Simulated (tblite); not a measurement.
Run report: C₅H₁₀FSSi, geometry relaxation (part 2 of 2)

C₅H₁₀FSSi, multiplicity 2; GFN2-xTB geometry optimisation, gas phase (tblite 0.8.0). It belongs to a series of runs on one base structure; here: H removed from Si.

Geometry of the input (Å):
```
F  0.8902  -0.1383  2.1191
C  0.7758  0.7679  1.0878
Si -0.9983  1.3599  1.1026
C  -1.9188  -0.0564  0.2554
C  -1.1685  -0.6455  -0.9333
C  0.2676  -1.0866  -0.6268
C  1.1892  0.0940  -0.2315
S  2.9230  -0.5149  -0.1231
H  1.4479  1.6004  1.3335
H  -1.1198  2.5648  0.2349
H  -2.0723  -0.8569  1.0059
H  -2.9143  0.2724  -0.0498
H  -1.7321  -1.5079  -1.3060
H  -1.1421  0.0900  -1.7591
H  0.6654  -1.5659  -1.5221
H  0.2505  -1.8439  0.1810
H  1.1734  0.8394  -1.0299
H  3.4744  0.6339  0.2497
```

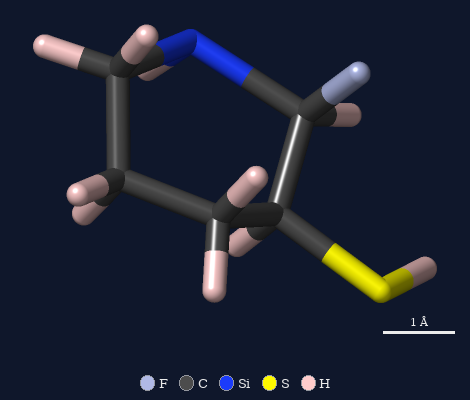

Fig. 1: The geometry at step 28 of the log (stick view, seen at a tilt).

### Trajectory as extended XYZ, continued
```
18
Properties=species:S:1:pos:R:3:forces:R:3 step=18 energy=-692.48119
F     0.9073   -0.1587    2.1319    0.0200  -0.0360  -0.0090
C     0.7974    0.7648    1.1032   -0.0270  -0.0060   0.0280
Si   -1.0282    1.3756    1.0179   -0.0030  -0.0190  -0.0220
C    -1.9570   -0.1002    0.2577    0.0360   0.0390  -0.0240
C    -1.1690   -0.6342   -0.9448   -0.0270   0.0070   0.0340
C     0.2563   -1.0498   -0.5861   -0.0540  -0.0270  -0.0160
C     1.1622    0.1195   -0.2209   -0.0310  -0.0190  -0.0220
S     2.8955   -0.5333   -0.2238    0.0600   0.0010  -0.0040
H     1.5117    1.5603    1.3485   -0.0040   0.0130   0.0030
H    -1.0562    2.6047    0.2179   -0.0100   0.0070  -0.0300
H    -2.0720   -0.8961    0.9987   -0.0030   0.0090  -0.0800
H    -2.9593    0.1860   -0.0670    0.0290  -0.0200   0.0470
H    -1.6867   -1.5074   -1.3542    0.0130   0.0360   0.0170
H    -1.1368    0.1256   -1.7325    0.0010  -0.0190   0.0370
H     0.6944   -1.5676   -1.4436    0.0220   0.0030   0.0140
H     0.2425   -1.7534    0.2494   -0.0120   0.0060   0.0230
H     1.1280    0.8886   -0.9988   -0.0250   0.0170  -0.0030
H     3.4611    0.5819    0.2348    0.0150   0.0080   0.0070
18
Properties=species:S:1:pos:R:3:forces:R:3 step=19 energy=-692.48206
F     0.9083   -0.1619    2.1326    0.0130  -0.0230  -0.0330
C     0.7965    0.7623    1.1041   -0.0350   0.0190   0.0330
Si   -1.0289    1.3768    1.0169    0.0120  -0.0450  -0.0080
C    -1.9562   -0.1000    0.2578    0.0290   0.0270  -0.0340
C    -1.1688   -0.6326   -0.9456   -0.0250   0.0000   0.0280
C     0.2551   -1.0502   -0.5845   -0.0380  -0.0070  -0.0130
C     1.1602    0.1204   -0.2221   -0.0070  -0.0040   0.0040
S     2.8946   -0.5307   -0.2307    0.0690   0.0010   0.0000
H     1.5078    1.5600    1.3511    0.0080   0.0030  -0.0020
H    -1.0529    2.6036    0.2139   -0.0110   0.0120  -0.0320
H    -2.0689   -0.8992    0.9956   -0.0040   0.0220  -0.0650
H    -2.9593    0.1847   -0.0647    0.0220  -0.0180   0.0400
H    -1.6863   -1.5055   -1.3553    0.0030   0.0300   0.0100
H    -1.1353    0.1271   -1.7333    0.0020  -0.0210   0.0420
H     0.6962   -1.5701   -1.4392    0.0070  -0.0070   0.0170
H     0.2394   -1.7490    0.2555   -0.0100   0.0050   0.0000
H     1.1244    0.8911   -0.9989   -0.0320   0.0040   0.0090
H     3.4654    0.5797    0.2351   -0.0040   0.0020   0.0030
18
Properties=species:S:1:pos:R:3:forces:R:3 step=20 energy=-692.48267
F     0.9092   -0.1648    2.1325    0.0060  -0.0120  -0.0420
C     0.7955    0.7607    1.1053   -0.0200   0.0250   0.0200
Si   -1.0293    1.3771    1.0158    0.0210  -0.0370   0.0040
C    -1.9552   -0.0995    0.2573    0.0140   0.0110  -0.0280
C    -1.1689   -0.6314   -0.9458   -0.0080  -0.0060   0.0100
C     0.2536   -1.0506   -0.5834   -0.0050   0.0110   0.0000
C     1.1585    0.1210   -0.2228    0.0150   0.0070   0.0240
S     2.8950   -0.5288   -0.2358    0.0490   0.0040   0.0010
H     1.5051    1.5599    1.3531    0.0120  -0.0070  -0.0040
H    -1.0506    2.6029    0.2104   -0.0110   0.0050  -0.0270
H    -2.0666   -0.9012    0.9920   -0.0020   0.0210  -0.0380
H    -2.9591    0.1833   -0.0623    0.0040  -0.0080   0.0250
H    -1.6859   -1.5035   -1.3560   -0.0130   0.0140   0.0030
H    -1.1342    0.1279   -1.7331    0.0030  -0.0100   0.0310
H     0.6976   -1.5722   -1.4355   -0.0070  -0.0130   0.0170
H     0.2368   -1.7456    0.2601   -0.0100   0.0020  -0.0150
H     1.1211    0.8930   -0.9988   -0.0330  -0.0090   0.0180
H     3.4686    0.5781    0.2353   -0.0150   0.0030   0.0020
18
Properties=species:S:1:pos:R:3:forces:R:3 step=22 energy=-692.48320
F     0.9102   -0.1676    2.1306    0.0000  -0.0100  -0.0200
C     0.7944    0.7604    1.1067    0.0210   0.0020  -0.0100
Si   -1.0288    1.3762    1.0151    0.0090   0.0090   0.0020
C    -1.9539   -0.0987    0.2559   -0.0080  -0.0020  -0.0010
C    -1.1691   -0.6309   -0.9457    0.0130  -0.0040  -0.0120
C     0.2526   -1.0503   -0.5823    0.0210   0.0110   0.0140
C     1.1579    0.1217   -0.2223    0.0190   0.0030   0.0150
S     2.8974   -0.5273   -0.2395   -0.0010   0.0090  -0.0010
H     1.5039    1.5596    1.3544    0.0150  -0.0040   0.0020
H    -1.0496    2.6021    0.2068   -0.0090  -0.0170  -0.0100
H    -2.0651   -0.9016    0.9877    0.0010   0.0010   0.0020
H    -2.9589    0.1821   -0.0595   -0.0160   0.0090   0.0000
H    -1.6865   -1.5016   -1.3564   -0.0200  -0.0060  -0.0040
H    -1.1332    0.1282   -1.7318    0.0050   0.0120  -0.0010
H     0.6981   -1.5743   -1.4320   -0.0120  -0.0110   0.0110
H     0.2345   -1.7431    0.2627   -0.0080  -0.0070  -0.0100
H     1.1172    0.8940   -0.9978   -0.0190  -0.0110   0.0160
H     3.4702    0.5774    0.2357   -0.0110   0.0160   0.0070
18
Properties=species:S:1:pos:R:3:forces:R:3 step=23 energy=-692.48335
F     0.9104   -0.1686    2.1294   -0.0010  -0.0110  -0.0050
C     0.7946    0.7605    1.1069    0.0280  -0.0070  -0.0130
Si   -1.0283    1.3760    1.0151    0.0010   0.0170  -0.0030
C    -1.9537   -0.0985    0.2554   -0.0110  -0.0020   0.0070
C    -1.1689   -0.6309   -0.9459    0.0090   0.0010  -0.0110
C     0.2529   -1.0499   -0.5817    0.0120   0.0010   0.0110
C     1.1584    0.1219   -0.2217    0.0100  -0.0050   0.0000
S     2.8982   -0.5266   -0.2404   -0.0110   0.0100  -0.0010
H     1.5040    1.5594    1.3548    0.0190   0.0000   0.0060
H    -1.0496    2.6015    0.2055   -0.0080  -0.0210  -0.0060
H    -2.0647   -0.9015    0.9866    0.0010  -0.0050   0.0120
H    -2.9592    0.1821   -0.0587   -0.0130   0.0120  -0.0060
H    -1.6872   -1.5012   -1.3566   -0.0120  -0.0040  -0.0040
H    -1.1328    0.1285   -1.7313    0.0060   0.0140  -0.0100
H     0.6979   -1.5751   -1.4308   -0.0070  -0.0070   0.0070
H     0.2336   -1.7428    0.2629   -0.0060  -0.0090  -0.0010
H     1.1156    0.8939   -0.9971   -0.0110  -0.0040   0.0080
H     3.4702    0.5777    0.2360   -0.0080   0.0200   0.0090
18
Properties=species:S:1:pos:R:3:forces:R:3 step=25 energy=-692.48357
F     0.9108   -0.1709    2.1274    0.0000  -0.0060   0.0110
C     0.7959    0.7603    1.1069    0.0120  -0.0070   0.0000
Si   -1.0274    1.3762    1.0148   -0.0010  -0.0010  -0.0040
C    -1.9538   -0.0981    0.2548   -0.0060   0.0000   0.0090
C    -1.1683   -0.6306   -0.9466   -0.0080   0.0100   0.0030
C     0.2534   -1.0496   -0.5804   -0.0160  -0.0150  -0.0030
C     1.1594    0.1220   -0.2211   -0.0110  -0.0090  -0.0160
S     2.8989   -0.5247   -0.2422   -0.0030   0.0120  -0.0010
H     1.5050    1.5591    1.3559    0.0210  -0.0030   0.0080
H    -1.0499    2.5995    0.2028   -0.0050  -0.0120  -0.0080
H    -2.0638   -0.9020    0.9853   -0.0010  -0.0030   0.0150
H    -2.9602    0.1825   -0.0576    0.0030   0.0070  -0.0090
H    -1.6888   -1.5005   -1.3572    0.0100   0.0090  -0.0020
H    -1.1317    0.1298   -1.7313    0.0070   0.0050  -0.0100
H     0.6975   -1.5770   -1.4284    0.0040  -0.0030   0.0000
H     0.2318   -1.7424    0.2639   -0.0010  -0.0080   0.0110
H     1.1123    0.8938   -0.9957    0.0030   0.0070  -0.0090
H     3.4701    0.5790    0.2370   -0.0080   0.0170   0.0070
18
Properties=species:S:1:pos:R:3:forces:R:3 step=26 energy=-692.48368
F     0.9110   -0.1722    2.1267    0.0010   0.0000   0.0110
C     0.7970    0.7599    1.1069   -0.0030  -0.0020   0.0090
Si   -1.0270    1.3764    1.0145    0.0050  -0.0150   0.0000
C    -1.9541   -0.0980    0.2548    0.0000   0.0010   0.0050
C    -1.1682   -0.6302   -0.9470   -0.0130   0.0100   0.0090
C     0.2534   -1.0498   -0.5797   -0.0220  -0.0150  -0.0070
C     1.1596    0.1219   -0.2212   -0.0160  -0.0050  -0.0140
S     2.8992   -0.5234   -0.2433    0.0050   0.0110  -0.0020
H     1.5060    1.5588    1.3566    0.0180  -0.0110   0.0050
H    -1.0502    2.5982    0.2011   -0.0040  -0.0040  -0.0120
H    -2.0634   -0.9024    0.9851   -0.0030   0.0030   0.0110
H    -2.9607    0.1830   -0.0573    0.0100   0.0040  -0.0070
H    -1.6893   -1.5000   -1.3575    0.0150   0.0140  -0.0030
H    -1.1309    0.1306   -1.7316    0.0060  -0.0020  -0.0040
H     0.6974   -1.5781   -1.4271    0.0050  -0.0030  -0.0030
H     0.2309   -1.7424    0.2648    0.0000  -0.0050   0.0120
H     1.1108    0.8939   -0.9953    0.0060   0.0070  -0.0150
H     3.4699    0.5801    0.2377   -0.0110   0.0130   0.0050
18
Properties=species:S:1:pos:R:3:forces:R:3 step=28 energy=-692.48392
F     0.9117   -0.1751    2.1257    0.0020   0.0110   0.0070
C     0.7994    0.7590    1.1072   -0.0220   0.0010   0.0120
Si   -1.0256    1.3759    1.0139    0.0130  -0.0180   0.0090
C    -1.9547   -0.0977    0.2552    0.0110   0.0010  -0.0020
C    -1.1685   -0.6287   -0.9473   -0.0030  -0.0010   0.0100
C     0.2521   -1.0510   -0.5785   -0.0060   0.0000  -0.0050
C     1.1591    0.1212   -0.2219   -0.0120   0.0080   0.0020
S     2.9001   -0.5197   -0.2455    0.0090   0.0090  -0.0070
H     1.5098    1.5571    1.3585    0.0010  -0.0290  -0.0040
H    -1.0514    2.5948    0.1967    0.0010   0.0020  -0.0120
H    -2.0629   -0.9028    0.9853   -0.0080   0.0110   0.0000
H    -2.9612    0.1843   -0.0571    0.0160  -0.0020   0.0000
H    -1.6897   -1.4979   -1.3585    0.0090   0.0110  -0.0080
H    -1.1289    0.1323   -1.7322    0.0010  -0.0110   0.0130
H     0.6972   -1.5807   -1.4245   -0.0020  -0.0030  -0.0050
H     0.2288   -1.7429    0.2670   -0.0020   0.0070   0.0030
H     1.1076    0.8944   -0.9951    0.0090  -0.0040  -0.0160
H     3.4682    0.5838    0.2396   -0.0160   0.0050   0.0010
18
Properties=species:S:1:pos:R:3:forces:R:3 step=29 energy=-692.48403
F     0.9120   -0.1761    2.1255    0.0010   0.0100   0.0060
C     0.8001    0.7586    1.1075   -0.0180  -0.0030   0.0060
Si   -1.0246    1.3753    1.0138    0.0080  -0.0040   0.0100
C    -1.9548   -0.0976    0.2554    0.0130   0.0010  -0.0020
C    -1.1688   -0.6281   -0.9472    0.0070  -0.0080   0.0060
C     0.2514   -1.0516   -0.5781    0.0090   0.0080   0.0000
C     1.1586    0.1210   -0.2223   -0.0040   0.0100   0.0080
S     2.9008   -0.5179   -0.2464    0.0020   0.0080  -0.0090
H     1.5119    1.5556    1.3592   -0.0060  -0.0290  -0.0070
H    -1.0521    2.5932    0.1945    0.0040  -0.0020  -0.0070
H    -2.0630   -0.9026    0.9855   -0.0100   0.0100  -0.0030
H    -2.9610    0.1850   -0.0572    0.0140  -0.0020   0.0020
H    -1.6896   -1.4967   -1.3591    0.0000   0.0030  -0.0110
H    -1.1279    0.1328   -1.7323   -0.0010  -0.0080   0.0170
H     0.6971   -1.5818   -1.4237   -0.0070  -0.0020  -0.0030
H     0.2278   -1.7431    0.2679   -0.0030   0.0120  -0.0020
H     1.1066    0.8945   -0.9955    0.0070  -0.0100  -0.0100
H     3.4668    0.5858    0.2406   -0.0160   0.0050   0.0010
18
Properties=species:S:1:pos:R:3:forces:R:3 step=31 energy=-692.48423
F     0.9125   -0.1772    2.1258   -0.0030  -0.0020   0.0070
C     0.8004    0.7577    1.1083    0.0030  -0.0110  -0.0080
Si   -1.0229    1.3745    1.0142   -0.0110   0.0220   0.0030
C    -1.9542   -0.0972    0.2557    0.0080   0.0000   0.0020
C    -1.1687   -0.6276   -0.9467    0.0150  -0.0120  -0.0040
C     0.2508   -1.0523   -0.5776    0.0190   0.0080   0.0040
C     1.1576    0.1211   -0.2226    0.0110  -0.0020   0.0040
S     2.9017   -0.5145   -0.2484   -0.0090   0.0040  -0.0090
H     1.5148    1.5518    1.3600   -0.0080  -0.0080  -0.0070
H    -1.0528    2.5904    0.1908    0.0090  -0.0090   0.0020
H    -2.0638   -0.9017    0.9859   -0.0080   0.0020  -0.0020
H    -2.9598    0.1861   -0.0572    0.0050   0.0030   0.0020
H    -1.6894   -1.4948   -1.3608   -0.0090  -0.0100  -0.0070
H    -1.1265    0.1332   -1.7313   -0.0020   0.0050   0.0120
H     0.6964   -1.5837   -1.4225   -0.0080   0.0020   0.0000
H     0.2263   -1.7428    0.2693    0.0010   0.0130  -0.0040
H     1.1054    0.8940   -0.9966    0.0000  -0.0120   0.0020
H     3.4637    0.5894    0.2422   -0.0110   0.0060   0.0010
18
Properties=species:S:1:pos:R:3:forces:R:3 step=32 energy=-692.48430
F     0.9126   -0.1777    2.1260   -0.0060  -0.0080   0.0050
C     0.8004    0.7570    1.1085    0.0080  -0.0100  -0.0080
Si   -1.0224    1.3745    1.0146   -0.0140   0.0200   0.0010
C    -1.9537   -0.0971    0.2558    0.0030  -0.0010   0.0030
C    -1.1684   -0.6277   -0.9466    0.0080  -0.0070  -0.0040
C     0.2510   -1.0523   -0.5773    0.0110   0.0020   0.0020
C     1.1574    0.1212   -0.2227    0.0110  -0.0080  -0.0020
S     2.9018   -0.5129   -0.2497   -0.0070   0.0020  -0.0070
H     1.5157    1.5499    1.3602   -0.0050   0.0050  -0.0040
H    -1.0528    2.5890    0.1892    0.0100  -0.0060   0.0030
H    -2.0643   -0.9014    0.9859   -0.0060  -0.0020   0.0000
H    -2.9591    0.1865   -0.0571    0.0030   0.0050  -0.0010
H    -1.6896   -1.4941   -1.3618   -0.0070  -0.0100  -0.0020
H    -1.1259    0.1335   -1.7306   -0.0010   0.0090   0.0070
H     0.6959   -1.5845   -1.4219   -0.0030   0.0020   0.0000
H     0.2256   -1.7421    0.2700    0.0050   0.0080   0.0000
H     1.1048    0.8936   -0.9971   -0.0030  -0.0070   0.0060
H     3.4622    0.5909    0.2429   -0.0080   0.0060   0.0010
18
Properties=species:S:1:pos:R:3:forces:R:3 step=34 energy=-692.48438
F     0.9124   -0.1788    2.1264   -0.0070  -0.0060  -0.0020
C     0.8006    0.7560    1.1086    0.0010  -0.0010   0.0000
Si   -1.0225    1.3752    1.0149   -0.0020  -0.0020   0.0000
C    -1.9530   -0.0970    0.2559   -0.0020  -0.0020   0.0010
C    -1.1678   -0.6279   -0.9466   -0.0040   0.0020   0.0010
C     0.2514   -1.0523   -0.5768   -0.0040  -0.0060  -0.0030
C     1.1576    0.1209   -0.2228    0.0010  -0.0070  -0.0030
S     2.9019   -0.5111   -0.2517    0.0060   0.0000  -0.0030
H     1.5162    1.5484    1.3604   -0.0030   0.0100  -0.0020
H    -1.0520    2.5875    0.1874    0.0100   0.0040  -0.0010
H    -2.0648   -0.9013    0.9859   -0.0020  -0.0030   0.0020
H    -2.9584    0.1870   -0.0570    0.0020   0.0050  -0.0030
H    -1.6899   -1.4938   -1.3628    0.0030  -0.0020   0.0050
H    -1.1253    0.1343   -1.7296    0.0000   0.0070   0.0030
H     0.6955   -1.5854   -1.4211    0.0040  -0.0010  -0.0030
H     0.2250   -1.7409    0.2710    0.0080  -0.0010   0.0040
H     1.1038    0.8931   -0.9972   -0.0030   0.0010   0.0040
H     3.4605    0.5925    0.2436   -0.0070   0.0030   0.0000
18
Properties=species:S:1:pos:R:3:forces:R:3 step=35 energy=-692.48440
F     0.9122   -0.1792    2.1264   -0.0060  -0.0020  -0.0050
C     0.8007    0.7556    1.1085   -0.0040   0.0020   0.0020
Si   -1.0226    1.3754    1.0150    0.0050  -0.0090   0.0000
C    -1.9529   -0.0970    0.2560   -0.0030  -0.0010   0.0010
C    -1.1677   -0.6280   -0.9467   -0.0050   0.0030   0.0030
C     0.2515   -1.0524   -0.5768   -0.0060  -0.0060  -0.0030
C     1.1578    0.1207   -0.2229   -0.0030  -0.0030  -0.0010
S     2.9020   -0.5107   -0.2523    0.0090   0.0000  -0.0020
H     1.5162    1.5483    1.3603   -0.0040   0.0050  -0.0010
H    -1.0515    2.5872    0.1869    0.0090   0.0070  -0.0020
H    -2.0651   -0.9014    0.9859   -0.0020  -0.0020   0.0020
H    -2.9581    0.1873   -0.0571    0.0020   0.0040  -0.0030
H    -1.6899   -1.4938   -1.3629    0.0050   0.0020   0.0050
H    -1.1251    0.1348   -1.7292    0.0000   0.0030   0.0020
H     0.6955   -1.5857   -1.4209    0.0050  -0.0030  -0.0040
H     0.2251   -1.7406    0.2714    0.0070  -0.0030   0.0040
H     1.1034    0.8929   -0.9970   -0.0030   0.0020   0.0020
H     3.4599    0.5930    0.2438   -0.0060   0.0020   0.0000
18
Properties=species:S:1:pos:R:3:forces:R:3 step=37 energy=-692.48444
F     0.9113   -0.1802    2.1262   -0.0010   0.0030  -0.0060
C     0.8008    0.7550    1.1085   -0.0070   0.0030   0.0010
Si   -1.0225    1.3754    1.0151    0.0110  -0.0090  -0.0040
C    -1.9528   -0.0971    0.2563   -0.0030   0.0000   0.0000
C    -1.1677   -0.6279   -0.9464    0.0010   0.0010   0.0050
C     0.2515   -1.0531   -0.5769    0.0010  -0.0010   0.0010
C     1.1579    0.1199   -0.2231   -0.0060   0.0060   0.0030
S     2.9028   -0.5097   -0.2535    0.0030   0.0020  -0.0010
H     1.5161    1.5482    1.3601   -0.0060  -0.0050   0.0010
H    -1.0501    2.5869    0.1859    0.0080   0.0030   0.0010
H    -2.0658   -0.9015    0.9861   -0.0020   0.0000   0.0000
H    -2.9574    0.1884   -0.0574   -0.0020   0.0010  -0.0020
H    -1.6899   -1.4938   -1.3629    0.0030   0.0060   0.0030
H    -1.1248    0.1358   -1.7282    0.0000  -0.0040   0.0020
H     0.6956   -1.5864   -1.4211    0.0010  -0.0030   0.0000
H     0.2257   -1.7404    0.2721    0.0030  -0.0070  -0.0020
H     1.1026    0.8925   -0.9967   -0.0010   0.0030  -0.0010
H     3.4579    0.5945    0.2443   -0.0020   0.0010   0.0000
18
Properties=species:S:1:pos:R:3:forces:R:3 step=38 energy=-692.48446
F     0.9109   -0.1805    2.1260    0.0010   0.0030  -0.0040
C     0.8007    0.7548    1.1085   -0.0030   0.0000  -0.0020
Si   -1.0222    1.3752    1.0151    0.0060  -0.0020  -0.0060
C    -1.9528   -0.0972    0.2565   -0.0020   0.0010   0.0000
C    -1.1677   -0.6279   -0.9462    0.0040   0.0000   0.0040
C     0.2515   -1.0534   -0.5769    0.0040   0.0010   0.0030
C     1.1578    0.1196   -0.2232   -0.0030   0.0050   0.0010
S     2.9032   -0.5094   -0.2538   -0.0020   0.0030   0.0000
H     1.5160    1.5481    1.3599   -0.0050  -0.0060   0.0020
H    -1.0494    2.5868    0.1856    0.0070  -0.0010   0.0030
H    -2.0663   -0.9015    0.9863   -0.0020   0.0010  -0.0010
H    -2.9571    0.1889   -0.0577   -0.0030   0.0000  -0.0010
H    -1.6898   -1.4937   -1.3627    0.0000   0.0040   0.0020
H    -1.1247    0.1360   -1.7278    0.0000  -0.0050   0.0020
H     0.6956   -1.5867   -1.4213   -0.0020  -0.0020   0.0020
H     0.2262   -1.7406    0.2722    0.0010  -0.0080  -0.0040
H     1.1024    0.8924   -0.9967   -0.0010   0.0030  -0.0020
H     3.4570    0.5953    0.2444    0.0000   0.0020   0.0000
```

### Key numbers

```json
{"quantity": "outcome", "value": "converged"}
{"quantity": "total energy", "value": "−692.4845 eV"}
{"quantity": "hardware", "value": "1 CPU thread, shared host"}
{"quantity": "peak memory", "value": "0.18 GiB"}
```

Run time: the GFN2-xTB geometry optimisation behind this (18 atoms in its input) took 0.48 s of wall time on one thread of Arm Neoverse N1. The machine was shared, so the time is rough.
